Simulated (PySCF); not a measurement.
# H8P2SSi2: core binding energies at several levels of theory, part 4 of 4

PySCF 2.14.0. Atoms count from 0.

## 9. Core-electron binding energies: SCAN, X2C

What the job is given:

```
{"job": {"kind": "xps", "basis": "def2-TZVP"}, "charge": 0, "multiplicity": 1}
Si    -1.680074    -1.342192    -0.576102
S     -0.437504    -0.210350    -1.924026
Si     1.062040     0.540895    -0.569809
P      0.419187     2.268334     0.742515
P      1.709701    -1.105818     0.845827
H     -2.961573    -1.559336    -1.304452
H     -1.932379    -0.576715     0.681110
H     -1.064512    -2.656738    -0.234592
H      2.149182     1.035529    -1.464501
H     -0.761494     1.600482     1.190272
H     -0.246320     2.941243    -0.327452
H      2.843509    -0.364418     1.300931
H      2.435943    -1.813726    -0.159281
```

Level: delta-SCF UKS SCAN, def2-TZVP on the ionised atom, pcseg-1 elsewhere, spin-free X2C.

Output:

```text
ground state, core basis on atom 0 (Si), 149 functions
  cycle   1  E = -1668.28392025  |g| = 3.12e-01
  cycle   2  E = -1668.25980386  |g| = 4.13e-01
  cycle   3  E = -1668.31607423  |g| = 6.16e-02
  cycle   4  E = -1668.31729568  |g| = 2.49e-02
  cycle   5  E = -1668.31751860  |g| = 5.43e-03
  cycle   6  E = -1668.31753036  |g| = 2.05e-03
  cycle   7  E = -1668.31753344  |g| = 7.73e-04
  cycle   8  E = -1668.31753460  |g| = 1.72e-04
  E(ground) = -1668.39680531 Eh
hole in Si 1s of atom 0
  cycle   1  E = -1599.34184666  |g| = 2.95e+00
  cycle   2  E = -1596.44197942  |g| = 2.57e+00
  cycle   3  E = -1591.62139158  |g| = 2.35e+00
  cycle   4  E = -1600.17000277  |g| = 3.81e-01
  cycle   5  E = -1600.15946108  |g| = 4.18e-01
  cycle   6  E = -1600.28391809  |g| = 7.32e-02
  cycle   7  E = -1600.28737981  |g| = 3.31e-02
  cycle   8  E = -1600.28815559  |g| = 1.05e-02
  cycle   9  E = -1600.28823738  |g| = 2.67e-03
  cycle  10  E = -1600.28824383  |g| = 1.23e-03
  cycle  11  E = -1600.28824394  |g| = 4.64e-04
  E(ion) = -1600.37665852 Eh   <S^2> = 0.7526   hole on atom = 1.000   binding energy = 1850.922 eV
hole in Si 2p of atom 0
  cycle   1  E = -1664.01656283  |g| = 1.18e+00
  cycle   2  E = -1662.11950421  |g| = 1.83e+00
  cycle   3  E = -1664.11208276  |g| = 5.06e-01
  cycle   4  E = -1664.32111754  |g| = 1.81e-01
  cycle   5  E = -1664.34070930  |g| = 7.18e-02
  cycle   6  E = -1664.34434754  |g| = 2.30e-02
  cycle   7  E = -1664.34472874  |g| = 5.80e-03
  cycle   8  E = -1664.34474749  |g| = 2.50e-03
  cycle   9  E = -1664.34475362  |g| = 9.92e-04
  cycle  10  E = -1664.34475240  |g| = 2.90e-04
  E(ion) = -1664.43751825 Eh   <S^2> = 0.7521   hole on atom = 1.003   binding energy = 107.738 eV
  2p3/2 = 107.494 eV   2p1/2 = 108.106 eV
ground state, core basis on atom 1 (S), 149 functions
  cycle   1  E = -1668.30692277  |g| = 4.86e-02
  cycle   2  E = -1668.30610000  |g| = 6.67e-02
  cycle   3  E = -1668.30758334  |g| = 9.87e-03
  cycle   4  E = -1668.30759996  |g| = 2.87e-03
  cycle   5  E = -1668.30760995  |g| = 5.45e-04
  cycle   6  E = -1668.30760935  |g| = 1.59e-04
  E(ground) = -1668.41464709 Eh
hole in S 1s of atom 1
  cycle   1  E = -1576.05279296  |g| = 3.45e+00
  cycle   2  E = -1574.80175693  |g| = 2.31e+00
  cycle   3  E = -1571.55236519  |g| = 2.26e+00
  cycle   4  E = -1577.13436834  |g| = 1.80e-01
  cycle   5  E = -1577.11515379  |g| = 2.37e-01
  cycle   6  E = -1577.15618508  |g| = 2.70e-02
  cycle   7  E = -1577.15669971  |g| = 8.63e-03
  cycle   8  E = -1577.15675442  |g| = 2.98e-03
  cycle   9  E = -1577.15675632  |g| = 7.65e-04
  cycle  10  E = -1577.15675900  |g| = 2.59e-04
  E(ion) = -1577.25657368 Eh   <S^2> = 0.7511   hole on atom = 1.000   binding energy = 2480.538 eV
hole in S 2p of atom 1
  cycle   1  E = -1661.62133742  |g| = 1.47e+00
  cycle   2  E = -1660.59594252  |g| = 1.67e+00
  cycle   3  E = -1661.82844644  |g| = 5.39e-01
  cycle   4  E = -1662.04084468  |g| = 2.07e-01
  cycle   5  E = -1662.06935790  |g| = 9.26e-02
  cycle   6  E = -1662.07520985  |g| = 2.01e-02
  cycle   7  E = -1662.07545341  |g| = 8.19e-03
  cycle   8  E = -1662.07549797  |g| = 1.58e-03
  cycle   9  E = -1662.07550033  |g| = 6.68e-04
  cycle  10  E = -1662.07550013  |g| = 2.61e-04
  E(ion) = -1662.18947701 Eh   <S^2> = 0.7535   hole on atom = 1.001   binding energy = 169.396 eV
  2p3/2 = 169.111 eV   2p1/2 = 170.321 eV
ground state, core basis on atom 2 (Si), 149 functions
  cycle   1  E = -1668.32144934  |g| = 4.93e-02
  cycle   2  E = -1668.32075107  |g| = 5.93e-02
  cycle   3  E = -1668.32181590  |g| = 1.48e-02
  cycle   4  E = -1668.32189865  |g| = 1.63e-03
  cycle   5  E = -1668.32189846  |g| = 4.98e-04
  E(ground) = -1668.40044035 Eh
hole in Si 1s of atom 2
  cycle   1  E = -1599.33542375  |g| = 2.96e+00
  cycle   2  E = -1598.40397468  |g| = 2.18e+00
  cycle   3  E = -1599.09527728  |g| = 1.19e+00
  cycle   4  E = -1600.23065850  |g| = 3.08e-01
  cycle   5  E = -1600.29862698  |g| = 5.77e-02
  cycle   6  E = -1600.30059716  |g| = 1.74e-02
  cycle   7  E = -1600.30075144  |g| = 9.37e-03
  cycle   8  E = -1600.30081955  |g| = 2.36e-03
  cycle   9  E = -1600.30082339  |g| = 1.46e-03
  cycle  10  E = -1600.30082250  |g| = 4.49e-04
  E(ion) = -1600.38881656 Eh   <S^2> = 0.7528   hole on atom = 1.000   binding energy = 1850.691 eV
hole in Si 2p of atom 2
  cycle   1  E = -1664.01255325  |g| = 1.20e+00
  cycle   2  E = -1663.08831817  |g| = 1.55e+00
  cycle   3  E = -1664.16046141  |g| = 5.08e-01
  cycle   4  E = -1664.34329354  |g| = 1.46e-01
  cycle   5  E = -1664.35719488  |g| = 4.00e-02
  cycle   6  E = -1664.35824427  |g| = 1.54e-02
  cycle   7  E = -1664.35841606  |g| = 3.56e-03
  cycle   8  E = -1664.35842240  |g| = 1.63e-03
  cycle   9  E = -1664.35842566  |g| = 3.65e-04
  E(ion) = -1664.45015591 Eh   <S^2> = 0.7523   hole on atom = 1.003   binding energy = 107.493 eV
  2p3/2 = 107.263 eV   2p1/2 = 107.874 eV
ground state, core basis on atom 3 (P), 149 functions
  cycle   1  E = -1668.30828656  |g| = 4.38e-02
  cycle   2  E = -1668.30777708  |g| = 5.61e-02
  cycle   3  E = -1668.30893557  |g| = 8.82e-03
  cycle   4  E = -1668.30895225  |g| = 3.57e-03
  cycle   5  E = -1668.30895787  |g| = 5.00e-04
  E(ground) = -1668.39945367 Eh
hole in P 1s of atom 3
  cycle   1  E = -1588.12217455  |g| = 3.19e+00
  cycle   2  E = -1584.68733028  |g| = 2.56e+00
  cycle   3  E = -1577.29426373  |g| = 2.48e+00
  cycle   4  E = -1589.10747560  |g| = 2.52e-01
  cycle   5  E = -1589.07914362  |g| = 3.23e-01
  cycle   6  E = -1589.15096141  |g| = 5.58e-02
  cycle   7  E = -1589.15303278  |g| = 2.36e-02
  cycle   8  E = -1589.15339189  |g| = 7.48e-03
  cycle   9  E = -1589.15342666  |g| = 3.33e-03
  cycle  10  E = -1589.15343486  |g| = 7.18e-04
  cycle  11  E = -1589.15343621  |g| = 3.04e-04
  E(ion) = -1589.24531695 Eh   <S^2> = 0.7519   hole on atom = 1.000   binding energy = 2153.894 eV
hole in P 2p of atom 3
  cycle   1  E = -1662.87393275  |g| = 1.33e+00
  cycle   2  E = -1659.85119817  |g| = 2.06e+00
  cycle   3  E = -1662.78296353  |g| = 7.35e-01
  cycle   4  E = -1663.24443719  |g| = 1.78e-01
  cycle   5  E = -1663.25404376  |g| = 1.25e-01
  cycle   6  E = -1663.26531058  |g| = 3.29e-02
  cycle   7  E = -1663.26604174  |g| = 1.16e-02
  cycle   8  E = -1663.26613845  |g| = 3.55e-03
  cycle   9  E = -1663.26614811  |g| = 1.49e-03
  cycle  10  E = -1663.26615003  |g| = 6.36e-04
  cycle  11  E = -1663.26615153  |g| = 4.16e-04
  E(ion) = -1663.36920502 Eh   <S^2> = 0.7536   hole on atom = 1.002   binding energy = 136.880 eV
  2p3/2 = 136.657 eV   2p1/2 = 137.530 eV
```

Wall time 69 s (1 thread of Intel Xeon at 2.70GHz, shared host); peak memory 0.49 GiB.

Binding energies by hole, beside the orbital energy of the ground state; the difference holds orbital relaxation and, for a density functional, its self-interaction error:

```csv
hole,stands for,environment,ΔSCF (eV; 2p as the shell's mean),−ε (eV),⟨S²⟩
Si1s on Si0,Si0,"silicon bonded to S, 3 H",1850.92,1795.1,0.753
Si2p on Si0,Si0,"silicon bonded to S, 3 H",107.70,97.1,0.752
S1s on S1,S1,sulfur bonded to 2 Si,2480.54,2416.1,0.751
S2p on S1,S1,sulfur bonded to 2 Si,169.51,158.3,0.754
Si1s on Si2,Si2,"silicon bonded to 2 P, S, H",1850.69,1795.4,0.753
Si2p on Si2,Si2,"silicon bonded to 2 P, S, H",107.47,97.3,0.752
P1s on P3,"P3, P4","phosphorus bonded to Si, 2 H",2153.89,2094.0,0.752
P2p on P3,"P3, P4","phosphorus bonded to Si, 2 H",136.95,126.1,0.754
```

Each hole run stands for the others of its class of like atoms.

With the spin-orbit splitting: Si0 2p3/2 107.49, 2p1/2 108.11 eV; S1 2p3/2 169.11, 2p1/2 170.32 eV; Si2 2p3/2 107.26, 2p1/2 107.87 eV; P3 2p3/2 136.66, 2p1/2 137.53 eV. The table gives each 2p level as the mean over the whole 2p shell (two parts 2p3/2, one part 2p1/2), which differs a little from the single hole in the log.

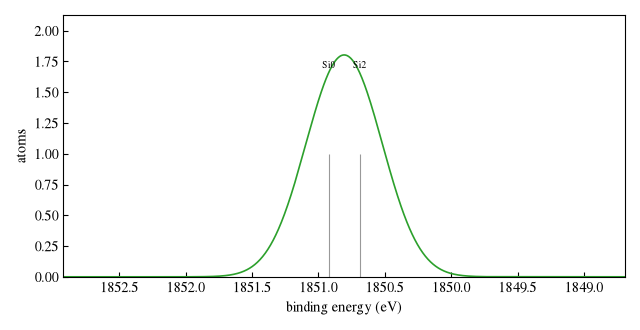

The Si1s photoelectron lines, weighted by the number of atoms. Lines are broadened to a width of 0.60 eV (Gaussian).

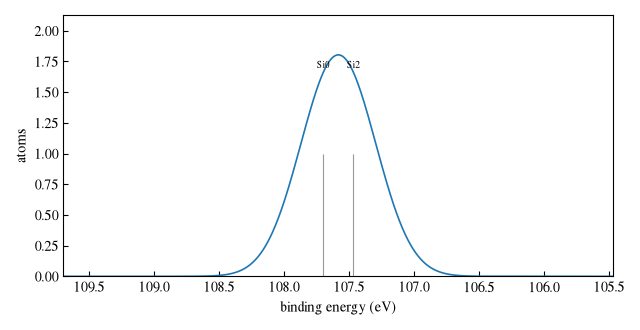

The Si2p photoelectron lines, weighted by the number of atoms. Lines are broadened to a width of 0.60 eV (Gaussian).

## 10. Core-electron binding energies: SCAN, non-relativistic

Same as in step 9 but for these lines:

```diff
@@ -1,2 +1,2 @@
-{"job": {"kind": "xps", "basis": "def2-TZVP"}, "charge": 0, "multiplicity": 1}
+{"job": {"kind": "xps", "x2c": false}, "charge": 0, "multiplicity": 1}
 Si    -1.680074    -1.342192    -0.576102
```

Method: delta-SCF UKS SCAN, pcX-2 on the ionised atom, pcseg-1 elsewhere, non-relativistic.

Output:

```text
ground state, core basis on atom 0 (Si), 172 functions
  cycle   1  E = -1664.74223660  |g| = 4.17e-01
  cycle   2  E = -1664.72008623  |g| = 4.08e-01
  cycle   3  E = -1664.76927057  |g| = 1.20e-01
  cycle   4  E = -1664.77365105  |g| = 4.71e-02
  cycle   5  E = -1664.77444605  |g| = 7.10e-03
  cycle   6  E = -1664.77446470  |g| = 2.09e-03
  cycle   7  E = -1664.77446479  |g| = 1.02e-03
  cycle   8  E = -1664.77446592  |g| = 2.45e-04
  E(ground) = -1664.85533013 Eh
hole in Si 1s of atom 0
  cycle   1  E = -1595.98573635  |g| = 4.32e+00
  cycle   2  E = -1593.23459780  |g| = 2.89e+00
  cycle   3  E = -1582.92845260  |g| = 2.95e+00
  cycle   4  E = -1596.84203430  |g| = 5.30e-01
  cycle   5  E = -1596.70948010  |g| = 6.97e-01
  cycle   6  E = -1597.03531670  |g| = 1.20e-01
  cycle   7  E = -1597.04397837  |g| = 6.29e-02
  cycle   8  E = -1597.04691112  |g| = 1.92e-02
  cycle   9  E = -1597.04718099  |g| = 4.23e-03
  cycle  10  E = -1597.04718967  |g| = 1.99e-03
  cycle  11  E = -1597.04719403  |g| = 5.16e-04
  cycle  12  E = -1597.04719268  |g| = 2.33e-04
  E(ion) = -1597.13598208 Eh   <S^2> = 0.7529   hole on atom = 1.000   binding energy = 1842.737 eV
hole in Si 2p of atom 0
  cycle   1  E = -1660.47634606  |g| = 1.23e+00
  cycle   2  E = -1658.80144142  |g| = 1.80e+00
  cycle   3  E = -1660.58430278  |g| = 5.07e-01
  cycle   4  E = -1660.78887019  |g| = 1.73e-01
  cycle   5  E = -1660.80570003  |g| = 7.41e-02
  cycle   6  E = -1660.80931816  |g| = 2.43e-02
  cycle   7  E = -1660.80971970  |g| = 7.48e-03
  cycle   8  E = -1660.80974819  |g| = 3.51e-03
  cycle   9  E = -1660.80975510  |g| = 1.11e-03
  cycle  10  E = -1660.80975570  |g| = 3.20e-04
  E(ion) = -1660.90290234 Eh   <S^2> = 0.7524   hole on atom = 1.002   binding energy = 107.551 eV
  2p3/2 = 107.305 eV   2p1/2 = 107.923 eV
ground state, core basis on atom 1 (S), 172 functions
  cycle   1  E = -1664.76557495  |g| = 5.52e-02
  cycle   2  E = -1664.76507306  |g| = 6.34e-02
  cycle   3  E = -1664.76601948  |g| = 1.17e-02
  cycle   4  E = -1664.76606894  |g| = 3.52e-03
  cycle   5  E = -1664.76607069  |g| = 1.04e-03
  cycle   6  E = -1664.76607307  |g| = 1.42e-04
  E(ground) = -1664.87424074 Eh
hole in S 1s of atom 1
  cycle   1  E = -1572.82465981  |g| = 5.04e+00
  cycle   2  E = -1571.87630428  |g| = 2.57e+00
  cycle   3  E = -1565.26223824  |g| = 2.55e+00
  cycle   4  E = -1573.92242809  |g| = 4.03e-01
  cycle   5  E = -1574.03457128  |g| = 1.63e-01
  cycle   6  E = -1574.05015998  |g| = 7.72e-02
  cycle   7  E = -1574.05421839  |g| = 1.33e-02
  cycle   8  E = -1574.05430643  |g| = 7.81e-03
  cycle   9  E = -1574.05434993  |g| = 2.13e-03
  cycle  10  E = -1574.05435125  |g| = 4.66e-04
  E(ion) = -1574.15242178 Eh   <S^2> = 0.7513   hole on atom = 1.000   binding energy = 2468.666 eV
hole in S 2p of atom 1
  cycle   1  E = -1658.08816173  |g| = 1.53e+00
  cycle   2  E = -1657.26899161  |g| = 1.65e+00
  cycle   3  E = -1658.33291152  |g| = 5.17e-01
  cycle   4  E = -1658.51909289  |g| = 2.01e-01
  cycle   5  E = -1658.54469111  |g| = 9.06e-02
  cycle   6  E = -1658.54990733  |g| = 2.23e-02
  cycle   7  E = -1658.55017569  |g| = 9.24e-03
  cycle   8  E = -1658.55023417  |g| = 1.51e-03
  cycle   9  E = -1658.55023691  |g| = 6.74e-04
  cycle  10  E = -1658.55023557  |g| = 2.60e-04
  E(ion) = -1658.66456610 Eh   <S^2> = 0.7536   hole on atom = 1.001   binding energy = 168.974 eV
  2p3/2 = 168.686 eV   2p1/2 = 169.903 eV
ground state, core basis on atom 2 (Si), 172 functions
  cycle   1  E = -1664.77618511  |g| = 2.49e-02
  cycle   2  E = -1664.77608319  |g| = 2.22e-02
  cycle   3  E = -1664.77623020  |g| = 1.03e-02
  cycle   4  E = -1664.77626716  |g| = 2.03e-03
  cycle   5  E = -1664.77626729  |g| = 2.20e-04
  E(ground) = -1664.85612611 Eh
hole in Si 1s of atom 2
  cycle   1  E = -1595.97523480  |g| = 4.33e+00
  cycle   2  E = -1595.12848201  |g| = 2.53e+00
  cycle   3  E = -1595.53133599  |g| = 1.36e+00
  cycle   4  E = -1596.88654320  |g| = 4.88e-01
  cycle   5  E = -1597.05328067  |g| = 7.67e-02
  cycle   6  E = -1597.05546273  |g| = 2.92e-02
  cycle   7  E = -1597.05592744  |g| = 1.50e-02
  cycle   8  E = -1597.05607609  |g| = 4.01e-03
  cycle   9  E = -1597.05608321  |g| = 2.26e-03
  cycle  10  E = -1597.05608705  |g| = 5.89e-04
  cycle  11  E = -1597.05608654  |g| = 2.97e-04
  E(ion) = -1597.14411455 Eh   <S^2> = 0.7530   hole on atom = 1.000   binding energy = 1842.538 eV
hole in Si 2p of atom 2
  cycle   1  E = -1660.46785929  |g| = 1.24e+00
  cycle   2  E = -1659.61637025  |g| = 1.58e+00
  cycle   3  E = -1660.64905648  |g| = 4.75e-01
  cycle   4  E = -1660.80222715  |g| = 1.55e-01
  cycle   5  E = -1660.81814413  |g| = 3.49e-02
  cycle   6  E = -1660.81881087  |g| = 1.77e-02
  cycle   7  E = -1660.81903226  |g| = 5.09e-03
  cycle   8  E = -1660.81905015  |g| = 1.78e-03
  cycle   9  E = -1660.81905248  |g| = 4.74e-04
  E(ion) = -1660.91105041 Eh   <S^2> = 0.7526   hole on atom = 1.002   binding energy = 107.351 eV
  2p3/2 = 107.119 eV   2p1/2 = 107.736 eV
ground state, core basis on atom 3 (P), 172 functions
  cycle   1  E = -1664.76776686  |g| = 5.23e-02
  cycle   2  E = -1664.76735121  |g| = 5.88e-02
  cycle   3  E = -1664.76821768  |g| = 9.25e-03
  cycle   4  E = -1664.76824456  |g| = 4.27e-03
  cycle   5  E = -1664.76825042  |g| = 9.04e-04
  cycle   6  E = -1664.76825091  |g| = 2.26e-04
  E(ground) = -1664.85969724 Eh
hole in P 1s of atom 3
  cycle   1  E = -1584.82582287  |g| = 4.68e+00
  cycle   2  E = -1581.53408613  |g| = 2.87e+00
  cycle   3  E = -1571.78062745  |g| = 2.79e+00
  cycle   4  E = -1585.89915969  |g| = 3.41e-01
  cycle   5  E = -1585.87388794  |g| = 3.96e-01
  cycle   6  E = -1585.97439397  |g| = 7.35e-02
  cycle   7  E = -1585.97719625  |g| = 4.39e-02
  cycle   8  E = -1585.97843107  |g| = 8.84e-03
  cycle   9  E = -1585.97847354  |g| = 4.41e-03
  cycle  10  E = -1585.97848937  |g| = 8.73e-04
  cycle  11  E = -1585.97848936  |g| = 3.20e-04
  E(ion) = -1586.07001816 Eh   <S^2> = 0.7521   hole on atom = 1.000   binding energy = 2143.976 eV
hole in P 2p of atom 3
  cycle   1  E = -1659.33827696  |g| = 1.38e+00
  cycle   2  E = -1656.58025389  |g| = 2.07e+00
  cycle   3  E = -1659.26969586  |g| = 7.31e-01
  cycle   4  E = -1659.71634163  |g| = 1.87e-01
  cycle   5  E = -1659.72584337  |g| = 1.24e-01
  cycle   6  E = -1659.73638826  |g| = 3.87e-02
  cycle   7  E = -1659.73734840  |g| = 1.44e-02
  cycle   8  E = -1659.73749484  |g| = 4.25e-03
  cycle   9  E = -1659.73750799  |g| = 1.47e-03
  cycle  10  E = -1659.73751262  |g| = 7.41e-04
  cycle  11  E = -1659.73751215  |g| = 4.19e-04
  E(ion) = -1659.84041571 Eh   <S^2> = 0.7538   hole on atom = 1.002   binding energy = 136.582 eV
  2p3/2 = 136.353 eV   2p1/2 = 137.232 eV
```

It took 67 s on 1 thread of Intel Xeon at 2.70GHz, shared host; peak memory 0.64 GiB.

Binding energies by hole, beside the orbital energy of the ground state; the difference holds orbital relaxation and, for a density functional, its self-interaction error:

```csv
hole,stands for,environment,ΔSCF (eV; 2p as the shell's mean),−ε (eV),⟨S²⟩
Si1s on Si0,Si0,"silicon bonded to S, 3 H",1842.74,1790.0,0.753
Si2p on Si0,Si0,"silicon bonded to S, 3 H",107.51,97.0,0.752
S1s on S1,S1,sulfur bonded to 2 Si,2468.67,2407.5,0.751
S2p on S1,S1,sulfur bonded to 2 Si,169.09,158.1,0.754
Si1s on Si2,Si2,"silicon bonded to 2 P, S, H",1842.54,1790.4,0.753
Si2p on Si2,Si2,"silicon bonded to 2 P, S, H",107.32,97.3,0.753
P1s on P3,"P3, P4","phosphorus bonded to Si, 2 H",2143.98,2087.3,0.752
P2p on P3,"P3, P4","phosphorus bonded to Si, 2 H",136.65,126.0,0.754
```

Each hole run stands for the others of its class of like atoms.

With the spin-orbit splitting: Si0 2p3/2 107.30, 2p1/2 107.92 eV; S1 2p3/2 168.69, 2p1/2 169.90 eV; Si2 2p3/2 107.12, 2p1/2 107.74 eV; P3 2p3/2 136.35, 2p1/2 137.23 eV. The table gives each 2p level as the mean over the whole 2p shell (two parts 2p3/2, one part 2p1/2), which differs a little from the single hole in the log.

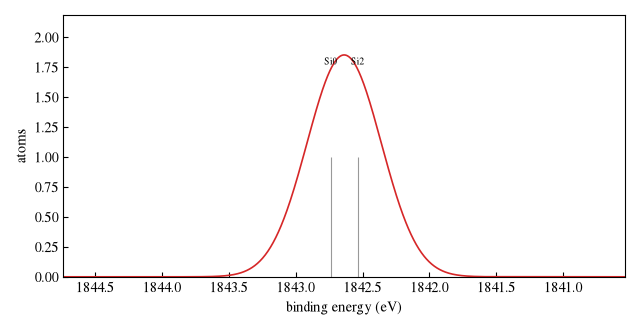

The Si1s photoelectron lines, weighted by the number of atoms. Lines are broadened to a width of 0.60 eV (Gaussian).

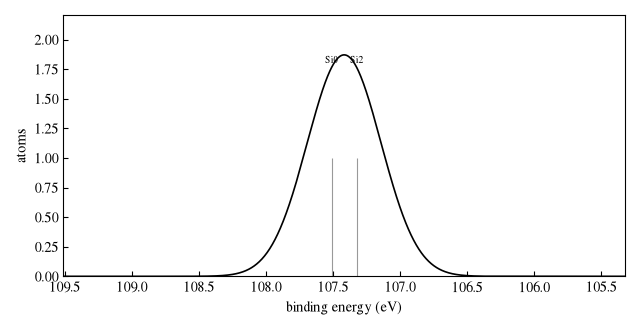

The Si2p photoelectron lines, weighted by the number of atoms. Lines are broadened to a width of 0.60 eV (Gaussian).

## 11. What came out

What follows sums up all 4 parts.

| quantity | value |
| --- | --- |
| point group | C1 |
| rotational constants (main isotopes) | 1.60, 1.08, 0.85 GHz |
| Si1s binding energies, SCAN/pcX-2 | Si0 1847.08, Si2 1846.88 eV |
| Si2p binding energies, SCAN/pcX-2 | Si0 107.46, Si2 107.27 eV |
| S1s binding energies, SCAN/pcX-2 | S1 2476.38 eV |
| S2p binding energies, SCAN/pcX-2 | S1 169.06 eV |
| P1s binding energies, SCAN/pcX-2 | P3 2149.82 eV |
| P2p binding energies, SCAN/pcX-2 | P3 136.60 eV |
| Si1s binding energies, B3LYP/pcX-2 | Si0 1845.68, Si2 1845.38 eV |
| Si2p binding energies, B3LYP/pcX-2 | Si0 107.38, Si2 107.12 eV |
| S1s binding energies, B3LYP/pcX-2 | S1 2474.16 eV |
| S2p binding energies, B3LYP/pcX-2 | S1 168.66 eV |
| P1s binding energies, B3LYP/pcX-2 | P3 2148.05 eV |
| P2p binding energies, B3LYP/pcX-2 | P3 136.39 eV |
| Si1s binding energies, PBE0/pcX-2 | Si0 1844.87, Si2 1844.68 eV |
| Si2p binding energies, PBE0/pcX-2 | Si0 107.08, Si2 106.90 eV |
| S1s binding energies, PBE0/pcX-2 | S1 2473.62 eV |
| S2p binding energies, PBE0/pcX-2 | S1 168.56 eV |
| P1s binding energies, PBE0/pcX-2 | P3 2147.37 eV |
| P2p binding energies, PBE0/pcX-2 | P3 136.18 eV |
| Si1s binding energies, PBE/pcX-2 | Si0 1843.66, Si2 1843.47 eV |
| Si2p binding energies, PBE/pcX-2 | Si0 106.70, Si2 106.51 eV |
| S1s binding energies, PBE/pcX-2 | S1 2472.27 eV |
| S2p binding energies, PBE/pcX-2 | S1 168.16 eV |
| P1s binding energies, PBE/pcX-2 | P3 2146.08 eV |
| P2p binding energies, PBE/pcX-2 | P3 135.79 eV |
| Si1s binding energies, HF/pcX-2 | Si0 1848.07, Si2 1847.75 eV |
| Si2p binding energies, HF/pcX-2 | Si0 107.01, Si2 106.74 eV |
| S1s binding energies, HF/pcX-2 | S1 2477.19 eV |
| S2p binding energies, HF/pcX-2 | S1 168.40 eV |
| P1s binding energies, HF/pcX-2 | P3 2150.81 eV |
| P2p binding energies, HF/pcX-2 | P3 136.09 eV |
| Si1s binding energies, SCAN/pcX-1 | Si0 1847.14, Si2 1846.93 eV |
| Si2p binding energies, SCAN/pcX-1 | Si0 107.62, Si2 107.42 eV |
| S1s binding energies, SCAN/pcX-1 | S1 2476.42 eV |
| S2p binding energies, SCAN/pcX-1 | S1 169.19 eV |
| P1s binding energies, SCAN/pcX-1 | P3 2149.86 eV |
| P2p binding energies, SCAN/pcX-1 | P3 136.73 eV |
| Si1s binding energies, SCAN/def2-TZVP | Si0 1850.92, Si2 1850.69 eV |
| Si2p binding energies, SCAN/def2-TZVP | Si0 107.70, Si2 107.47 eV |
| S1s binding energies, SCAN/def2-TZVP | S1 2480.54 eV |
| S2p binding energies, SCAN/def2-TZVP | S1 169.51 eV |
| P1s binding energies, SCAN/def2-TZVP | P3 2153.89 eV |
| P2p binding energies, SCAN/def2-TZVP | P3 136.95 eV |
| Si1s binding energies, SCAN/pcX-2, non-relativistic | Si0 1842.74, Si2 1842.54 eV |
| Si2p binding energies, SCAN/pcX-2, non-relativistic | Si0 107.51, Si2 107.32 eV |
| S1s binding energies, SCAN/pcX-2, non-relativistic | S1 2468.67 eV |
| S2p binding energies, SCAN/pcX-2, non-relativistic | S1 169.09 eV |
| P1s binding energies, SCAN/pcX-2, non-relativistic | P3 2143.98 eV |
| P2p binding energies, SCAN/pcX-2, non-relativistic | P3 136.65 eV |

What this shows: Single values in the summary come from the first sound run of each kind (SCAN/pcX-2), which need not be the best level. The start of the PBE0/def2-SVP relaxation was shaken at random by about 0.01 Å, so part of the energy gained, and of the first lengths quoted, undoes that. Relaxing lowered the energy by 0.216 eV in 14 steps; the close pair that moved most is P4–H12, from 1.358 to 1.428 Å. At SCAN/pcX-2: The Si2p levels kept as sound span 0.19 eV, from Si2 (silicon bonded to 2 P, S, H) up to Si0 (silicon bonded to S, 3 H). At B3LYP/pcX-2: Si0 (silicon bonded to S, 3 H) binds its Si1s electron 0.30 eV more tightly than Si2 (silicon bonded to 2 P, S, H). At B3LYP/pcX-2: The Si2p levels kept as sound span 0.26 eV, from Si2 (silicon bonded to 2 P, S, H) up to Si0 (silicon bonded to S, 3 H). At PBE0/pcX-2: The Si1s levels kept as sound span 0.18 eV, from Si2 (silicon bonded to 2 P, S, H) up to Si0 (silicon bonded to S, 3 H). At PBE/pcX-2: The Si1s levels kept as sound span 0.19 eV, from Si2 (silicon bonded to 2 P, S, H) up to Si0 (silicon bonded to S, 3 H). At HF/pcX-2: Si0 (silicon bonded to S, 3 H) binds its Si2p electron 0.27 eV more tightly than Si2 (silicon bonded to 2 P, S, H). At SCAN/pcX-1: Si0 (silicon bonded to S, 3 H) binds its Si1s electron 0.22 eV more tightly than Si2 (silicon bonded to 2 P, S, H).
